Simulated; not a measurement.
# Run report: Os, geometry relaxation

- system: Os (1 atom in the cell)
- method: DFT, PBE, PAW with the program's default frozen-core files, scalar-relativistic, no spin polarisation

The structure was built on a prototype by a generator; it need not be a known phase. Its volume is 0.79 times that of the source entry. It belongs to a series of runs on one base structure; here: fcc relaxed under pressure, PAW files. Figures and captions count atoms from 1; the log counts them from 0 in places.

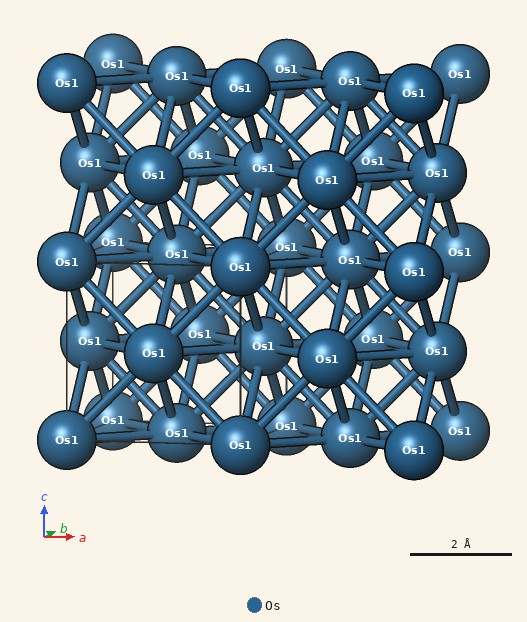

Fig. 1: The starting structure (ball-and-stick view of the cell 4 times as large as that of the calculation, set on its symmetry axes, repeated 2 × 1 × 2, seen slightly off an axis; atoms are numbered from 1 in the order of the input). An atom can appear more than once, as a periodic image. Near neighbours in the periodic cell (some may lie outside the picture): Os has 12 Os at 2.52 Å.

### The input
```yaml
crystal:
  lattice:
    - [0.0, 1.7802468588, 1.7802468588]
    - [1.7802468588, 0.0, 1.7802468588]
    - [1.7802468588, 1.7802468588, 0.0]
  atoms:
    - { symbol: Os, position: [0.0, 0.0, 0.0] }
kpoints:
  mp_grid: { grid: [19, 19, 19] }
scf:
  occupations: { method: fermi_dirac, width: 0.1 }
hamiltonian:
  xc: pbe
  pseudopotentials: { kind: paw }
output:
  forces: true
  stress: true
  eigenvalues: true
relax:
  f_tol: 0.005
  max_steps: 40
  cell: { p_target: 160.0, stress_tol: 0.08 }
```

Command:
```bash
dft run input.yaml --threads 1 --pin off --max-ram 3584MiB --backend cpu --events-out ev --progress --plain --runs-dir out
```

### What the program printed
```
Engine: dft, aarch64-unknown-linux-gnu
Pseudopotentials: kind: paw
Pseudopotential: Os, paw, valence charge 16, recommended cutoff 420 eV (normal), Os.paw
Functional definition: PBE
  parameter kappa = 0.804
  parameter beta = 0.06672455060314922
  exchange = pbe_x(kappa = kappa, mu = beta*pi^2/3)
  correlation = pbe_c(beta = beta)
Crystal: 1 atoms, lattice volume = 11.284 Å³
Basis set: ecut = 420 eV, 229 PW (Γ), exchange–correlation on 36×36×36 points (8 copies of the dense FFT grid, shifted against one another)
Bands: 12, of which v1, the nominal top of the filled ones, is band 8 counted from 1 (7 counted from 0)
Symmetry: 48 space group operations
Space group: Fm-3m (ITA 225), of the structure as read, at distance tolerance 2.2e-5 Å
k-points: 220 of 6859
Non-local potential: Os, projectors of the file, l = 0: 3, l = 1: 2, l = 2: 2, l = 3: 1
PAW form: soft (Blöchl's): semilocal exchange-correlation on the pseudo side does not see the compensation charge
PAW one-centre angular grid: Os, 590 points (default); XC on 64 Gauss nodes
Initial density: superposition of atomic densities (neutral atoms: chi_scale 0, normalization atom), corrected by the library's trained network
Initial wavefunctions: pseudopotential atomic-orbital guess
Functional: x = pbe(κ = 0.804, μ = 0.2195149727645171), c = pbe(β = 0.06672455060314922)
SCF iter   1: F=—  HF=-11383.180495 eV  |F-HF|=—  |Δ(HF+E_count)|=         —  Δρ=4.13e-3  dr2=5.07e-4  ethr=1.77e-3  ⟨swp⟩=5.0  Hψ=13355  notcnv=0
preconditioner: auto → none  [metal: Δε(μ)=0.024 eV  Ē_g=14.729 eV  σ=0.100 eV  W_gap=0.06  n_scr=0 (ndim 8)  ℏωp=31.3 eV  f_vac=0.000  D(μ)=0.45/eV (n_scr^D=0)]
SCF iter   2: F=—  HF=-11383.179979 eV  |F-HF|=—  |Δ(HF+E_count)|=   5.16e-4  Δρ=1.93e-3  dr2=6.88e-5  ethr=3.17e-6  ⟨swp⟩=2.2  Hψ=5618  notcnv=0
SCF iter   3: F=—  HF=-11383.180015 eV  |F-HF|=—  |Δ(HF+E_count)|=   3.62e-5  Δρ=4.29e-4  dr2=3.04e-6  ethr=4.30e-7  ⟨swp⟩=2.0  Hψ=4253  notcnv=0
iter 4 did not close the SCF: its close was put off for the readings that it lacked (scf_convergence_deferred on its scf_iter line)
SCF iter   4: F=-11383.180018 eV  HF=-11383.180018 eV  |F-HF|=1.00e-8  |Δ(HF+E_count)|=   3.20e-6  Δρ=2.92e-5  dr2=2.52e-8  ethr=1.90e-8  ⟨swp⟩=2.1  Hψ=3589  notcnv=0
iter 5 did not close the SCF: its close was put off for the readings that it lacked (scf_convergence_deferred on its scf_iter line)
SCF iter   5: F=-11383.180018 eV  HF=-11383.180018 eV  |F-HF|=3.46e-11  |Δ(HF+E_count)|=   1.26e-8  Δρ=1.34e-6  dr2=3.38e-11  ethr=1.58e-10  ⟨swp⟩=2.1  Hψ=4377  notcnv=0
SCF iter   6: F=-11383.180018 eV  HF=-11383.180018 eV  |F-HF|=3.64e-12  |Δ(HF+E_count)|=  3.09e-11  Δρ=1.56e-7  dr2=4.88e-13  ethr=1.00e-12  ⟨swp⟩=1.1  Hψ=6244  notcnv=0
SCF 1 converged in 6 iterations: F = -11383.180018 eV  dr2 = 4.88e-13
  greatest PAW one-centre occupation: 1.000 electrons in one spin orbital (limit 2), on the Os atom at site 0 (counted from 0), in its partial waves of l = 0
relax step   1: F+E_penalty+E_count = -11383.18001809 eV  Δ(F+E_penalty+E_count) = +0.000e0 eV  max|allowed force component| = 0.000e0 eV/Å  Δτ_max = 0.0000 Å  P = +163.270 GPa  Ω = 11.284 Å³  (6 SCF iters, dr2 threshold 1.00e-7 eV, accepted)
Crystal: 1 atoms, lattice volume = 11.390 Å³
Initial density: handed on by an earlier stage of this run
Initial wavefunctions: those handed on with the density
iter 1 solved again at ethr=1.90e-7 eV; its pass at ethr=3.10e-3 eV (dr2=3.03e-5 eV) is discarded
SCF iter   1: F=—  HF=-11383.284450 eV  |F-HF|=—  |Δ(HF+E_count)|=         —  Δρ=5.10e-4  dr2=1.65e-5  ethr=1.90e-7  ⟨swp⟩=2.1  Hψ=17217  notcnv=0
preconditioner: auto → none  [metal: Δε(μ)=0.017 eV  Ē_g=14.604 eV  σ=0.100 eV  W_gap=0.04  n_scr=0 (ndim 8)  ℏωp=31.1 eV  f_vac=0.000  D(μ)=0.45/eV (n_scr^D=0)]
SCF iter   2: F=—  HF=-11383.284454 eV  |F-HF|=—  |Δ(HF+E_count)|=   3.28e-6  Δρ=1.55e-4  dr2=6.87e-7  ethr=1.03e-7  ⟨swp⟩=2.3  Hψ=4002  notcnv=0
SCF iter   3: F=—  HF=-11383.284457 eV  |F-HF|=—  |Δ(HF+E_count)|=   3.23e-6  Δρ=4.22e-5  dr2=4.33e-8  ethr=6.25e-10  ⟨swp⟩=5.0  Hψ=11530  notcnv=0
SCF iter   4: F=-11383.284457 eV  HF=-11383.284457 eV  |F-HF|=7.28e-12  |Δ(HF+E_count)|=   3.00e-7  Δρ=1.74e-6  dr2=1.11e-10  ethr=2.70e-10  ⟨swp⟩=3.0  Hψ=7188  notcnv=0
SCF 2 converged in 4 iterations: F = -11383.284457 eV  dr2 = 1.11e-10
relax step   2: F+E_penalty+E_count = -11383.28445707 eV  Δ(F+E_penalty+E_count) = -1.044e-1 eV  max|allowed force component| = 0.000e0 eV/Å  Δτ_max = 0.0000 Å  P = +153.623 GPa  Ω = 11.390 Å³  energy of the carried Pulay correction = -1.130e-4 eV  (4 SCF iters, dr2 threshold 1.00e-7 eV, rejected (line search))
Crystal: 1 atoms, lattice volume = 11.320 Å³
iter 1 solved again at ethr=7.77e-8 eV; its pass at ethr=3.10e-3 eV (dr2=1.24e-5 eV) is discarded
SCF iter   1: F=—  HF=-11383.215916 eV  |F-HF|=—  |Δ(HF+E_count)|=         —  Δρ=3.35e-4  dr2=6.98e-6  ethr=7.77e-8  ⟨swp⟩=2.1  Hψ=16983  notcnv=0
preconditioner: auto → none  [metal: Δε(μ)=0.020 eV  Ē_g=14.686 eV  σ=0.100 eV  W_gap=0.05  n_scr=0 (ndim 8)  ℏωp=31.2 eV  f_vac=0.000  D(μ)=0.45/eV (n_scr^D=0)]
SCF iter   2: F=—  HF=-11383.215918 eV  |F-HF|=—  |Δ(HF+E_count)|=   1.43e-6  Δρ=1.03e-4  dr2=3.02e-7  ethr=4.36e-8  ⟨swp⟩=2.2  Hψ=3962  notcnv=0
SCF iter   3: F=—  HF=-11383.215919 eV  |F-HF|=—  |Δ(HF+E_count)|=   1.48e-6  Δρ=2.75e-5  dr2=1.83e-8  ethr=1.89e-9  ⟨swp⟩=2.2  Hψ=4099  notcnv=0
SCF iter   4: F=—  HF=-11383.215919 eV  |F-HF|=—  |Δ(HF+E_count)|=   1.27e-7  Δρ=1.17e-6  dr2=5.14e-11  ethr=1.14e-10  ⟨swp⟩=2.4  Hψ=4004  notcnv=0
SCF iter   5: F=-11383.215919 eV  HF=-11383.215919 eV  |F-HF|=7.28e-12  |Δ(HF+E_count)|=  7.28e-12  Δρ=1.07e-7  dr2=2.90e-13  ethr=1.00e-12  ⟨swp⟩=5.0  Hψ=9817  notcnv=0
SCF 3 converged in 5 iterations: F = -11383.215919 eV  dr2 = 2.90e-13
relax step   3: F+E_penalty+E_count = -11383.21591922 eV  Δ(F+E_penalty+E_count) = -3.590e-2 eV  max|allowed force component| = 0.000e0 eV/Å  Δτ_max = 0.0000 Å  P = +159.973 GPa  Ω = 11.320 Å³  energy of the carried Pulay correction = -3.820e-5 eV  (5 SCF iters, accepted)
Initial wavefunctions: pseudopotential atomic-orbital guess (no wavefunctions were taken with the density)
iter 1 solved again at ethr=8.46e-10 eV; its pass at ethr=3.10e-3 eV (dr2=1.35e-7 eV) is discarded
SCF iter   1: F=—  HF=-11383.215959 eV  |F-HF|=—  |Δ(HF+E_count)|=         —  Δρ=1.41e-5  dr2=3.69e-9  ethr=8.46e-10  ⟨swp⟩=3.7  Hψ=22009  notcnv=0
SCF iter   2: F=—  HF=-11383.215957 eV  |F-HF|=—  |Δ(HF+E_count)|=   1.23e-6  Δρ=6.62e-6  dr2=7.19e-10  ethr=2.31e-11  ⟨swp⟩=2.2  Hψ=4338  notcnv=0
SCF iter   3: F=-11383.215957 eV  HF=-11383.215957 eV  |F-HF|=1.82e-12  |Δ(HF+E_count)|=  6.55e-11  Δρ=6.36e-7  dr2=1.38e-11  ethr=1.00e-12  ⟨swp⟩=4.2  Hψ=11412  notcnv=0
SCF 4 converged in 3 iterations: F = -11383.215957 eV  dr2 = 1.38e-11
relax step   4: F+E_penalty+E_count = -11383.21595746 eV  Δ(F+E_penalty+E_count) = -3.824e-5 eV  max|allowed force component| = 0.000e0 eV/Å  Δτ_max = 0.0000 Å  P = +159.969 GPa  Ω = 11.320 Å³  stress off target by 3.14e-2 GPa  SCF on the basis re-selected at this cell (its energy is not comparable with the rows above)  (3 SCF iters)
```

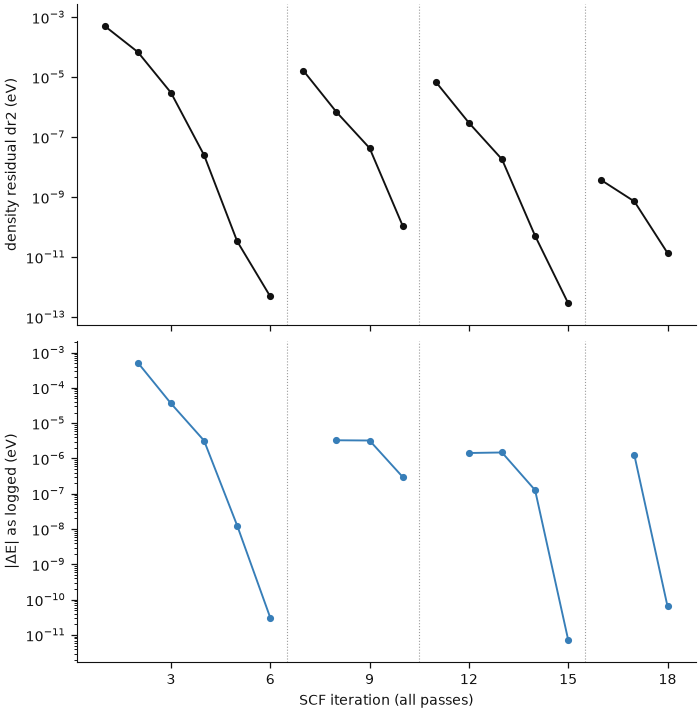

Fig. 2: Convergence of the self-consistent field: density residual dr2 and size of the energy change against the SCF iteration. The dotted lines part the SCF passes of the relaxation: geometry steps, rejected trials and re-solves on a re-selected basis. The passes take 6, 4, 5 and 3 iterations.

```
basis re-selected at this cell: Δ(F+E_penalty+E_count) = -3.824e-5 eV, ΔP = -0.004 GPa vs the last step (what re-selecting the basis moved, of the pressure what is left beyond the Pulay correction that the steps carried, after the strain that the cell walked since its last selection, with what the two solves' SCF thresholds leave and, on support functions, any second-order correction that the steps lacked; it is no measure of the basis error at this ecutwfc). This SCF's stress stands 3.14e-2 GPa from its target on what of the cell is left free (relax.cell.stress_tol is 8.00e-2 GPa) and its largest allowed force component is 0.00e0 eV/Å (relax.f_tol is 5.00e-3 eV/Å): within both
SCF converged after 3 iterations
Free energy (F): -11383.215957 eV
Harris-Foulkes:  -11383.215957 eV  (|F-HF|=1.82e-12)
Internal energy: -11383.200241 eV  (E = F + TS)
E sigma→0 (E₀):  -11383.208099 eV
Entropy (-TS):   -0.015716 eV (-15.716 meV/atom)
Fermi energy:    33.183918 eV
--- Per-component energies (eV) ---
  E_band       = 39.422134
  E_kinetic    = 575.832753
  E_local      = -572.791054  (includes V_loc(G=0)·N_el)
  E_nonlocal   = 1.090293
  E_hartree    = 268.926638
  E_xc         = -271.280115
  E_vxc        = -290.220291  (∫ρ·V_xc dr)
  E_paw        = -9014.033756  (= ΣΔE_a)
  E_vpaw       = -212.342882  (= ΣTr[D̂ρ^β])
  E_aug_tail   = -0.000054  (compensation charges beyond the density's cutoff)
  E_ewald      = -2370.944946
  E_smearing   = -0.015716  (= −TS)
  E_closure    = 0.000000  (closes the sum)
  Σ components = -11383.215957   (vs F -11383.215957, Δ=0.00e0)
--- Forces (eV/Å), atoms counted from 1 ---
  atom   1  Os     0.00000000     0.00000000     0.00000000
  max |Σ_I F_I| component: 2.47e-32 eV/Å
--- Stress (GPa, compression-positive) ---
      159.968580      -0.000000      -0.000000
       -0.000000     159.968580       0.000000
       -0.000000      -0.000000     159.968580
  P = ⅓ Tr σ = 159.9686 GPa (1599.686 kbar)
--- Band table (eV; the first three rows and the last of 220) ---
  k-point 0: bands = ["-53.6706", "-12.1415", "-12.1415", "-12.1415", "20.4636", "29.0395", "29.0395", "29.0395", "33.2578", "33.2578", "45.8978", "52.8707"]
  k-point 1: bands = ["-53.6637", "-12.2071", "-12.1495", "-12.1495", "20.6352", "28.9254", "29.1190", "29.1190", "33.1853", "33.1853", "46.2227", "52.2111"]
  k-point 2: bands = ["-53.6435", "-12.3946", "-12.1727", "-12.1727", "21.1246", "28.6379", "29.3301", "29.3301", "33.0161", "33.0161", "47.1089", "50.9184"]
  k-point 219: bands = ["-53.3238", "-13.6323", "-13.5487", "-12.9554", "25.4009", "27.3504", "28.1378", "31.9916", "37.5071", "44.4775", "45.4900", "46.5887"]
--- Relaxed structure (3 steps of the walk, 2 accepted, 1 SCFs on fresh bases) ---
  F+E_penalty+E_count = -11383.21595746 eV   max|allowed force component| = 0.000e0 eV/Å   (the final SCF, on the basis selected at the relaxed cell)
  cell:  # Å, volume = 11.3198 Å³
    - [-1.5923037602798719e-34, 1.7821185038059606, 1.7821185038059606]
    - [1.7821185038059606, -8.598440305511308e-35, 1.7821185038059606]
    - [1.7821185038059606, 1.7821185038059606, -5.413832784951565e-35]
  atoms:
    - { symbol: Os, position: [0.0, 0.0, 0.0] }
```

### Trajectory as extended XYZ (Å, eV, eV/Å), 4 frames, from step=1 to step=4
```
1
Lattice="0.0000 1.7802 1.7802 1.7802 0.0000 1.7802 1.7802 1.7802 0.0000" Properties=species:S:1:pos:R:3:forces:R:3 step=1 energy=-11383.18002 pressure_GPa=163.27
Os    0.0000    0.0000    0.0000    0.0000   0.0000   0.0000
1
Lattice="0.0000 1.7858 1.7858 1.7858 0.0000 1.7858 1.7858 1.7858 0.0000" Properties=species:S:1:pos:R:3:forces:R:3 step=2 energy=-11383.28446 pressure_GPa=153.62 accepted=F
Os    0.0000    0.0000    0.0000    0.0000   0.0000   0.0000
1
Lattice="0.0000 1.7821 1.7821 1.7821 0.0000 1.7821 1.7821 1.7821 0.0000" Properties=species:S:1:pos:R:3:forces:R:3 step=3 energy=-11383.21592 pressure_GPa=159.97
Os    0.0000    0.0000    0.0000    0.0000   0.0000   0.0000
1
Lattice="0.0000 1.7821 1.7821 1.7821 0.0000 1.7821 1.7821 1.7821 0.0000" Properties=species:S:1:pos:R:3:forces:R:3 step=4 energy=-11383.21596 pressure_GPa=159.97
Os    0.0000    0.0000    0.0000    0.0000   0.0000   0.0000
```

### Summary

```json
{"quantity": "outcome", "value": "converged"}
{"quantity": "space group (tolerance 0.01 Å)", "value": "Fm-3m (225)"}
{"quantity": "electrons treated", "value": "16"}
{"quantity": "free energy", "value": "−11383.2160 eV"}
{"quantity": "Fermi energy", "value": "33.184 eV"}
{"quantity": "pressure", "value": "159.97 GPa"}
{"quantity": "final volume", "value": "11.32 Å³"}
{"quantity": "largest force (length of the vector) at the end", "value": "under 0.001 eV/Å"}
{"quantity": "final cell", "value": "a = 2.520 Å, b = 2.520 Å, c = 2.520 Å, α = 60.00°, β = 60.00°, γ = 60.00°"}
{"quantity": "hardware", "value": "1 thread of Arm Neoverse V2, 112 GiB of memory available, shared host"}
{"quantity": "wall time", "value": "7.7 s"}
{"quantity": "peak memory", "value": "0.3 GiB"}
```

### Notes

Spin–orbit coupling is left out, which matters for Os. The cell was relaxed to the target pressure of the input; what is minimised is then the enthalpy E + pV.
